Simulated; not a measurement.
# KF: single-point calculation

KF (F-43m, 2 atoms in the cell), computed with DFT, PBE, plane waves, PAW, no spin polarisation.

The structure was built on a prototype by a generator. The geometry comes from this level: r2SCAN.

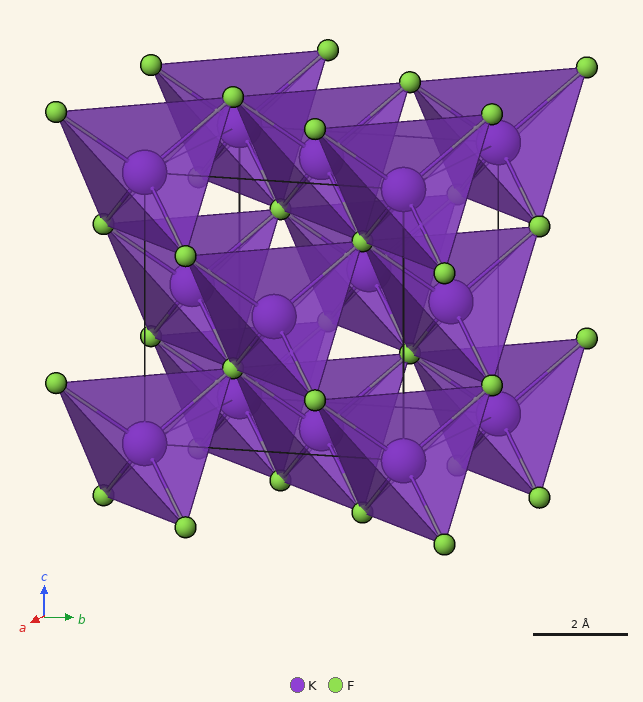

The structure (polyhedral view of the cell 4 times as large as that of the calculation, set on its symmetry axes, seen slightly off an axis; polyhedra are completed across the faces of the cell). An atom can appear more than once, as a periodic image.

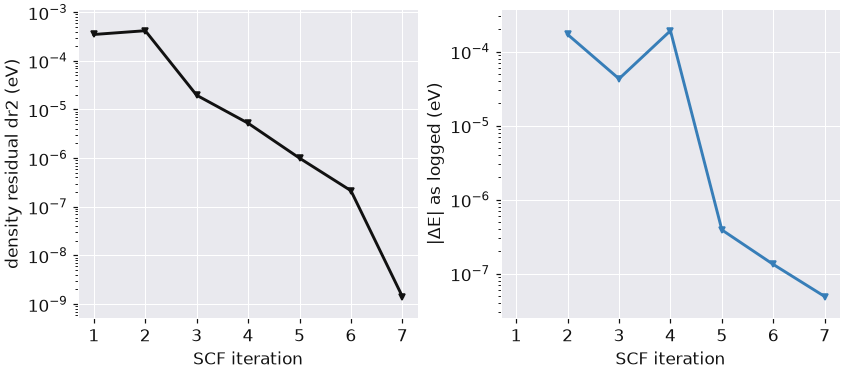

Convergence of the self-consistent field: density residual dr2 and size of the energy change against the SCF iteration. The residual falls almost steadily, with no more than small rises.

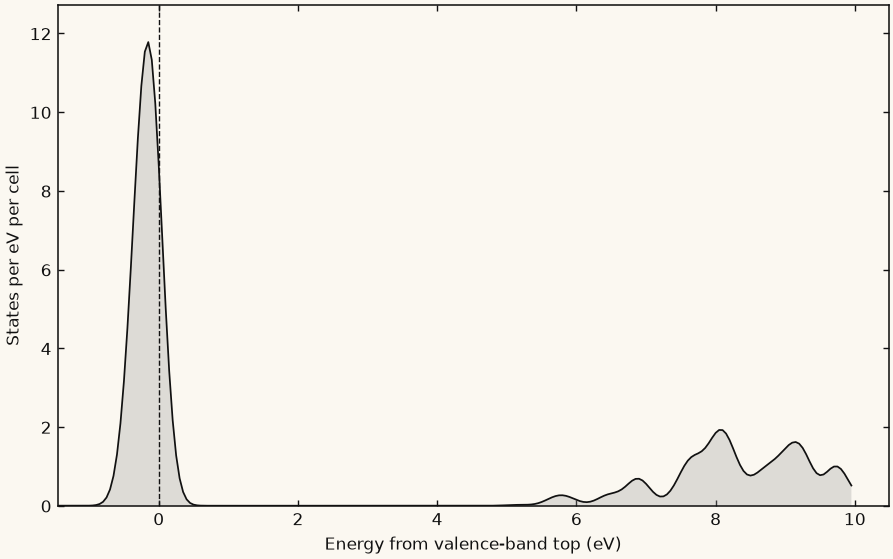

Density of states (the curve is built from the levels of the k mesh with Gaussians 0.4 eV wide, which also blur the band edges), with energies from the valence-band top. There is a gap of 5.17 eV on the k-point mesh. Small ripples come from the finite k-point mesh.

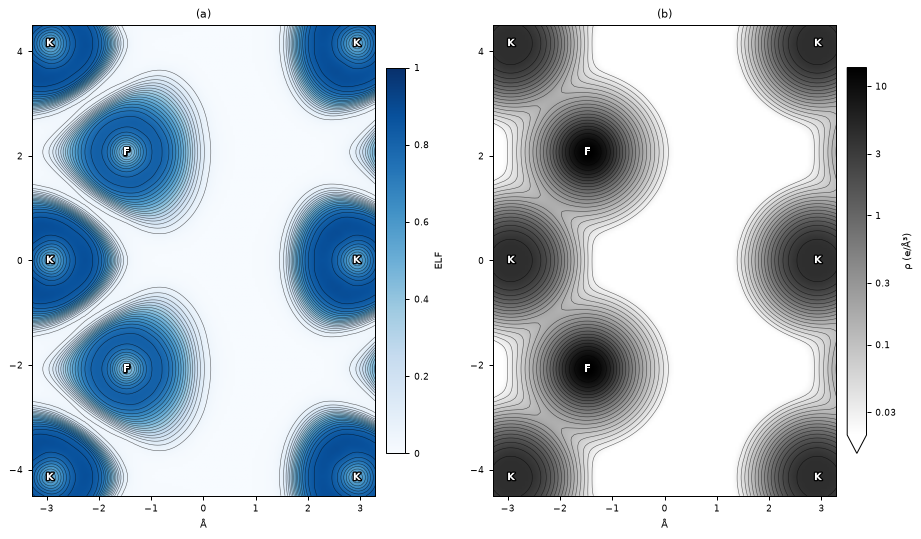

(a) electron localisation function; (b) valence charge density (pseudo) on the (101) plane of the conventional cell. Atoms in the plane: K and F. K–F (2.54 Å): the density is about 0.16 e/Å³ at the midpoint; the ELF is about 0.05 at the midpoint, which marks two separate closed shells. The density dies away to nearly zero in the voids. The strong features right at K lie inside the PAW spheres (semicore, d or f shells) and say nothing about bonding. The fields are those of the smooth PAW valence density.

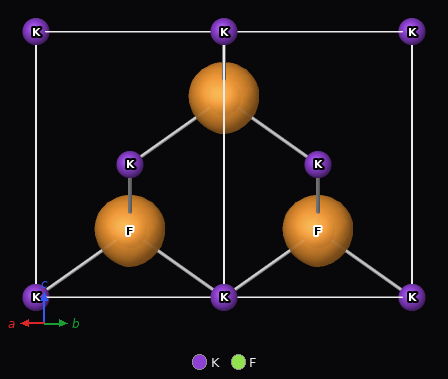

Isosurface of the electron localisation function at 0.75 (orange), seen along [110]. Only the valence region is drawn (cores and ρ < 0.01 e/Å³ removed). Sticks mark near contacts. The outline is the cell set on symmetry axes. Along the contacts the grid gives the following. K–F (2.54 Å): the ELF is about 0.05 at the midpoint, which marks a closed-shell, largely ionic contact.

The input and output of the run follow.

### Input file
```yaml
crystal:
  lattice:
    - [0.0, 2.9354014298, 2.9354014298]
    - [2.9354014298, 0.0, 2.9354014298]
    - [2.9354014298, 2.9354014298, 0.0]
  atoms:
    - { symbol: K, position: [0.0, 0.0, 0.0] }
    - { symbol: F, position: [0.25, 0.25, 0.25] }
kpoints:
  mp_grid: { grid: [6, 6, 6] }
hamiltonian:
  xc: pbe
scf:
  occupations: { method: fixed }
  n_extra_bands: 4
output:
  forces: true
  stress: true
  eigenvalues: true
  write_density: true
  write_potential: true
  elf: true
  volumetric_format: npy
```

Launch command:
```bash
dft run input.yaml --threads 4 --pin off --max-ram 3686MiB --backend cpu --events-out ev --progress --plain --runs-dir out
```

### Output
```
scf.n_extra_bands = 4 over 8 filled bands (N_el = 16.0): the run solves 12 bands
Engine: dft, aarch64-unknown-linux-gnu
Pseudopotentials: kind: paw
Pseudopotential: K, paw, valence charge 9, recommended cutoff 420 eV (normal), K.paw
Pseudopotential: F, paw, valence charge 7, recommended cutoff 420 eV (normal), F.paw
Functional definition: PBE
  parameter kappa = 0.804
  parameter beta = 0.06672455060314922
  exchange = pbe_x(kappa = kappa, mu = beta*pi^2/3)
  correlation = pbe_c(beta = beta)
Crystal: 2 atoms, lattice volume = 50.586 Å³
Basis set: ecut = 420 eV, 965 PW (Γ), exchange–correlation on 60×60×60 points (8 copies of the dense FFT grid, shifted against one another)
Bands: 12, of which v1, the nominal top of the filled ones, is band 8 counted from 1 (7 counted from 0)
Symmetry: 24 space group operations
Space group: F-43m (ITA 216), of the structure as read, at distance tolerance 3.7e-5 Å
k-points: 16 of 216 (time reversal used)
Non-local potential: K, projectors of the file, l = 0: 3, l = 1: 2, l = 2: 2
Non-local potential: F, projectors of the file, l = 0: 2, l = 1: 2, l = 2: 1
PAW form: soft (Blöchl's): semilocal exchange-correlation on the pseudo side does not see the compensation charge
PAW one-centre angular grid: K, 110 points (default); XC on 64 Gauss nodes
PAW one-centre angular grid: F, 110 points (default); XC on 64 Gauss nodes
Initial density: superposition of atomic densities (neutral atoms: chi_scale 0, normalization atom), corrected by the library's trained network
Initial wavefunctions: pseudopotential atomic-orbital guess
Functional: x = pbe(κ = 0.804, μ = 0.2195149727645171), c = pbe(β = 0.06672455060314922)
SCF iter   1: F=—  HF=-2348.627799 eV  |F-HF|=—  |Δ(HF+E_count)|=         —  Δρ=8.31e-4  dr2=3.48e-4  ethr=1.77e-3  ⟨swp⟩=4.2  Hψ=1040  notcnv=0  defer=27
preconditioner: auto → none  [insulator: Δε(μ)=5.175 eV  Ē_g=16.814 eV  n_scr=14 (ndim 8)  ℏωp=19.5 eV  f_vac=0.316  ε∞_Penn≈2.3]
SCF iter   2: F=—  HF=-2348.627970 eV  |F-HF|=—  |Δ(HF+E_count)|=   1.70e-4  Δρ=1.17e-3  dr2=4.16e-4  ethr=2.17e-6  ⟨swp⟩=2.1  Hψ=472  notcnv=0  defer=30
SCF iter   3: F=—  HF=-2348.627927 eV  |F-HF|=—  |Δ(HF+E_count)|=   4.28e-5  Δρ=2.91e-4  dr2=1.96e-5  ethr=2.17e-6  ⟨swp⟩=2.0  Hψ=272  notcnv=0  defer=28
SCF iter   4: F=—  HF=-2348.628117 eV  |F-HF|=—  |Δ(HF+E_count)|=   1.91e-4  Δρ=1.11e-4  dr2=5.22e-6  ethr=1.22e-7  ⟨swp⟩=2.0  Hψ=320  notcnv=0  defer=27
SCF iter   5: F=—  HF=-2348.628117 eV  |F-HF|=—  |Δ(HF+E_count)|=   3.89e-7  Δρ=5.17e-5  dr2=1.00e-6  ethr=3.26e-8  ⟨swp⟩=2.5  Hψ=275  notcnv=0  defer=27
SCF iter   6: F=—  HF=-2348.628117 eV  |F-HF|=—  |Δ(HF+E_count)|=   1.33e-7  Δρ=2.44e-5  dr2=2.14e-7  ethr=6.27e-9  ⟨swp⟩=2.0  Hψ=237  notcnv=0  defer=27
SCF iter   7: F=-2348.628117 eV  HF=-2348.628117 eV  |F-HF|=1.11e-9  |Δ(HF+E_count)|=   4.90e-8  Δρ=1.90e-6  dr2=1.43e-9  ethr=6.25e-10  ⟨swp⟩=9.6  Hψ=1454  notcnv=0
SCF 1 converged in 7 iterations: F = -2348.628117 eV  dr2 = 1.43e-9
  greatest PAW one-centre occupation: 0.987 electrons in one spin orbital (limit 2), on the K atom at site 0 (counted from 0), in its partial waves of l = 0
SCF converged after 7 iterations
Free energy (F): -2348.628117 eV
Harris-Foulkes:  -2348.628117 eV  (|F-HF|=1.11e-9)
Internal energy: -2348.628117 eV  (E = F + TS)
E sigma→0 (E₀):  -2348.628117 eV
Fermi energy:    -0.435512 eV
--- Per-component energies (eV) ---
  E_band       = -155.382500
  E_kinetic    = 462.124374
  E_local      = -1346.802034  (includes V_loc(G=0)·N_el)
  E_nonlocal   = 85.990520
  E_hartree    = 503.445290
  E_xc         = -216.321574
  E_vxc        = -268.883479  (∫ρ·V_xc dr)
  E_paw        = -982.188154  (= ΣΔE_a)
  E_vpaw       = -94.703457  (= ΣTr[D̂ρ^β])
  E_aug_tail   = 0.002048  (compensation charges beyond the density's cutoff)
  E_ewald      = -854.878586
  E_smearing   = -0.000000  (= −TS)
  E_closure    = 0.000000  (closes the sum)
  Σ components = -2348.628117   (vs F -2348.628117, Δ=0.00e0)
--- Forces (eV/Å), atoms counted from 1 ---
  atom   1  K      0.00000000    -0.00000000    -0.00000000
  atom   2  F     -0.00000000     0.00000000     0.00000000
  max |Σ_I F_I| component: 5.55e-17 eV/Å
--- Stress (GPa, compression-positive) ---
        0.909229      -0.000000      -0.000000
       -0.000000       0.909229       0.000000
       -0.000000       0.000000       0.909229
  P = ⅓ Tr σ = 0.9092 GPa (9.092 kbar)
--- Band table (eV; the first three rows and the last of 16) ---
  k-point 0: bands = ["-26.6132", "-18.9613", "-10.0177", "-10.0177", "-10.0177", "-0.6463", "-0.6463", "-0.6463", "4.7340", "11.2916", "11.2916", "11.4306"]
  k-point 1: bands = ["-26.6029", "-18.9817", "-10.0452", "-10.0300", "-10.0300", "-0.6899", "-0.6222", "-0.6222", "5.2733", "10.8670", "10.8670", "10.9760"]
  k-point 2: bands = ["-26.5822", "-19.0223", "-10.1028", "-10.0542", "-10.0542", "-0.7164", "-0.5759", "-0.5759", "6.5244", "9.8467", "10.5475", "10.5475"]
  k-point 15: bands = ["-26.5581", "-19.0687", "-10.1973", "-10.1457", "-9.9854", "-0.7743", "-0.5360", "-0.4355", "7.8499", "8.1497", "11.2814", "11.6474"]
```

### File rho_z.tsv
```
# z_ang	rho[e/angstrom^3]
# format = dft-planar-average/11
# lattice	0.000000000	2.935401430	2.935401430
# lattice	2.935401430	0.000000000	2.935401430
# lattice	2.935401430	2.935401430	0.000000000
# sites	2
# site	19	0.000000000	0.000000000	0.000000000
# site	9	1.467700715	1.467700715	1.467700715
0.000000	5.174479e-1
0.138376	5.316887e-1
0.276752	5.393985e-1
0.415128	5.512533e-1
0.553505	5.804394e-1
0.691881	6.281911e-1
0.830257	6.752997e-1
0.968633	6.916442e-1
1.107009	6.541617e-1
1.245385	5.604502e-1
1.383762	4.312519e-1
1.522138	3.003606e-1
1.660514	1.959230e-1
1.798890	1.259737e-1
1.937266	8.229247e-2
2.075642	5.490882e-2
2.214018	3.811538e-2
2.352395	2.843228e-2
2.490771	2.386845e-2
2.629147	2.399296e-2
2.767523	2.944331e-2
2.905899	4.209997e-2
3.044275	6.523677e-2
3.182651	1.027525e-1
3.321028	1.573460e-1
3.459404	2.278534e-1
3.597780	3.072430e-1
3.736156	3.839486e-1
3.874532	4.469047e-1
4.012908	4.908218e-1
```

### File v_z.tsv
```
# z_ang	v_es[eV]	v_tot[eV]
# format = dft-planar-average/11
# xc	pbe
# density_cutoff_ev	1680
# datasets	K=:simpson_from_first_knot:soft	F=:simpson_from_first_knot:soft
# lattice	0.000000000	2.935401430	2.935401430
# lattice	2.935401430	0.000000000	2.935401430
# lattice	2.935401430	2.935401430	0.000000000
# sites	2
# site	19	0.000000000	0.000000000	0.000000000
# site	9	1.467700715	1.467700715	1.467700715
0.000000	-1.603057e0	-1.094338e1
0.138376	-1.451249e0	-1.106852e1
0.276752	-1.406871e0	-1.123494e1
0.415128	-1.448308e0	-1.138744e1
0.553505	-1.303826e0	-1.125072e1
0.691881	-9.226210e-1	-1.074586e1
0.830257	-3.291667e-1	-9.897755e0
0.968633	4.055215e-1	-8.810921e0
1.107009	1.168508e0	-7.599476e0
1.245385	1.947145e0	-6.316682e0
1.383762	2.821173e0	-4.894830e0
1.522138	3.786238e0	-3.328642e0
1.660514	4.766146e0	-1.736721e0
1.798890	5.638603e0	-2.432002e-1
1.937266	6.095321e0	7.997002e-1
2.075642	6.102016e0	1.306632e0
2.214018	5.996682e0	1.685803e0
2.352395	5.825418e0	1.999306e0
2.490771	5.585269e0	2.189064e0
2.629147	5.289843e0	2.085243e0
2.767523	4.937747e0	1.411608e0
2.905899	4.512363e0	3.257673e-1
3.044275	3.954113e0	-8.480096e-1
3.182651	3.198870e0	-2.208159e0
3.321028	2.259147e0	-3.819618e0
3.459404	1.231341e0	-5.503585e0
3.597780	2.479365e-1	-7.133093e0
3.736156	-5.775665e-1	-8.566827e0
3.874532	-1.175697e0	-9.696312e0
4.012908	-1.524042e0	-1.050566e1
```

### Results in brief

```tsv
quantity	value
outcome	converged
space group (tolerance 0.01 Å)	F-43m (216)
electrons treated	16
free energy	−2348.6281 eV
Fermi energy	−0.436 eV
gap on the k-point mesh	5.17 eV
pressure	0.91 GPa
largest force (length of the vector)	under 0.001 eV/Å
hardware	4 threads of Arm Neoverse V1, 112 GiB of memory available, shared host
wall time	0.58 s (CPU time 1.7 s)
peak memory	0.29 GiB
```
